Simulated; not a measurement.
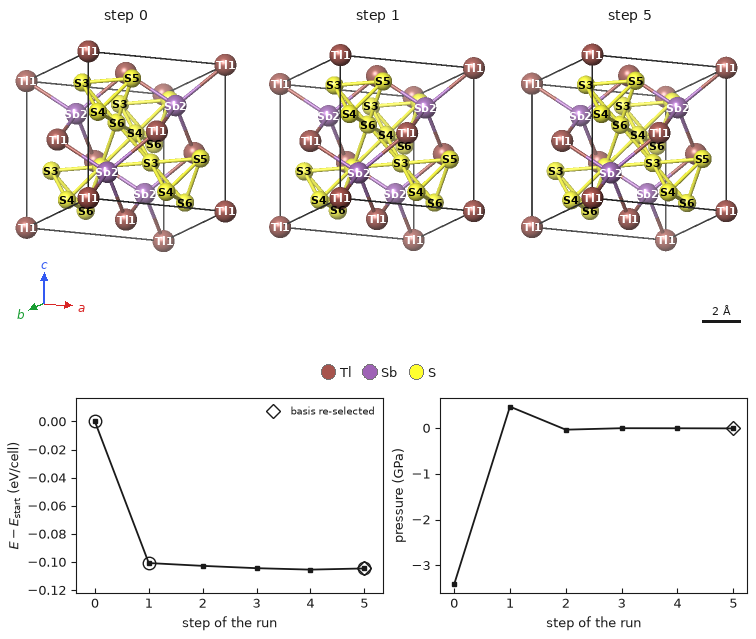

Frames of a relaxation of crystalline TlSbS4 (built on the MgInCu4 type), marked on the history of the run. The picture is a ball-and-stick view of the conventional cell (4 times the calculation's cell), seen from a free direction. Lengths and directions refer to the drawn axes.

Case: MgInCu4 type (F-43m, No. 216).

All numbers below come from an electronic-structure code, DFT r2SCAN, scalar-relativistic, plane waves, PAW.

Input
```yaml
crystal:
  lattice:
    - [0.0, 4.054307086, 4.054307086]
    - [4.054307086, 0.0, 4.054307086]
    - [4.054307086, 4.054307086, 0.0]
  atoms:
    - { symbol: Tl, position: [0.0, 0.0, 0.0] }
    - { symbol: Sb, position: [0.75, 0.75, 0.75] }
    - { symbol: S, position: [0.375, 0.875, 0.375] }
    - { symbol: S, position: [0.375, 0.375, 0.875] }
    - { symbol: S, position: [0.375, 0.375, 0.375] }
    - { symbol: S, position: [0.875, 0.375, 0.375] }
basis:
  ecutwfc: 500
kpoints:
  mp_grid: { grid: [8, 8, 8] }
hamiltonian:
  xc: r2scan
scf:
  occupations: { method: gaussian, width: 0.1 }
output:
  forces: true
  stress: true
  eigenvalues: true
relax:
  adjacent_minimum: "off"
  f_tol: 0.01
  max_steps: 80
  cell: { stress_tol: 0.05 }
```

Run as
```bash
dft run input.yaml --threads 1 --pin off --max-ram 2560MiB --backend cpu --events-out ev --progress --plain --runs-dir out
```

Q: Describe the path.

A: The largest moves relative to the cell, 0.037 Å, are those of S3, S4, S5 and S6. S5 goes along [1 −1 1]. Sb and Tl stay in place. The drawn cell changes as follows: a = b = c 8.109 → 7.928 Å (−2.2 %); the volume changes by −6.5 %. Among the contacts that change: S3–S4 2.867 → 2.743 Å, Tl1–Sb2 3.511 → 3.433 Å. The space group stays F-43m (No. 216). Over 4 accepted moves (5 points after the start) the energy falls by 0.105 eV per cell of the calculation. The largest force component goes from 0.029 to 0.0037 eV/Å. The pressure goes from −3.42 to −0.01 GPa. At 1 point the geometry stayed and the basis and grid were re-selected for the new cell (energy shift of 0.8 meV per cell of the calculation at most each time). Energy changes below include the shifts from bases selected anew. From step 0 to 1: volume −7.3 %, energy −0.101 eV per cell of the calculation. From step 1 to 5: S atoms move most (0.03 Å), volume +0.9 %, energy −3.8 meV per cell of the calculation.

Time and hardware: the r2SCAN cell relaxation behind this (6 atoms in its input) needed 3 min (wall time) on one thread of virtual AMD Turin (Zen 5), with a peak memory of 0.85 GiB. The host was shared with other jobs. The program was a development build.
